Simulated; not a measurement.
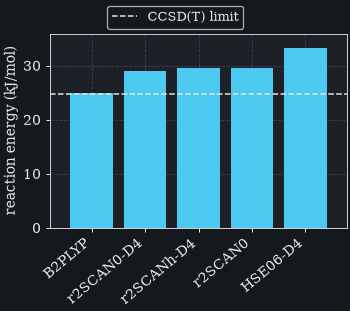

Electronic reaction energy of Ge₂H₅Cl ([Cl][GeH2][GeH3]) + SiNH₄OF (N[SiH](O)F) → GeSiNH₆OF (O[SiH](F)[NH][GeH3]) + GeH₃Cl ([Cl][GeH3]) (SMILES in brackets) at several levels (functionals in def2-TZVPP unless a basis is named), isolated molecules at PBE0-D4 triple-zeta geometries, minima by their frequencies, no zero-point or thermal terms. The line is frozen-core CCSD(T) at the basis limit (MP2 extrapolated from triple and quadruple zeta, plus CCSD(T) less MP2 in a smaller set). B2PLYP holds a correlation term that converges slowly with the basis, so part of the distance to the limit is basis error. No dispersion term is added to B2PLYP and r2SCAN0. The limit lies 4.6 kJ/mol from CCSD(T)/def2-TZVPP, so the line itself is uncertain by a part of that.

Question: What do zero-point energy and temperature add?

Answer: Zero-point change −6.3 kJ/mol; at 298.15 K and 1 bar the CCSD(T) limit plus thermal terms gives an enthalpy of reaction of 18.0 and a free energy of 19.1 kJ/mol (harmonic PBE0-D4 modes, ideal gas).

Question: Give the values.

Answer:
```csv
level,kJ/mol,less CCSD(T) limit
B2PLYP,24.9,0.2
r2SCAN0-D4,29.0,4.2
r2SCANh-D4,29.5,4.8
r2SCAN0,29.6,4.9
HSE06-D4,33.2,8.5
CCSD(T) limit,24.7,0.0
```

Note: no scalar relativity up to krypton; outer-core shells are correlated without core-valence functions, which makes the correlated values less sure; one conformer of each flexible molecule.
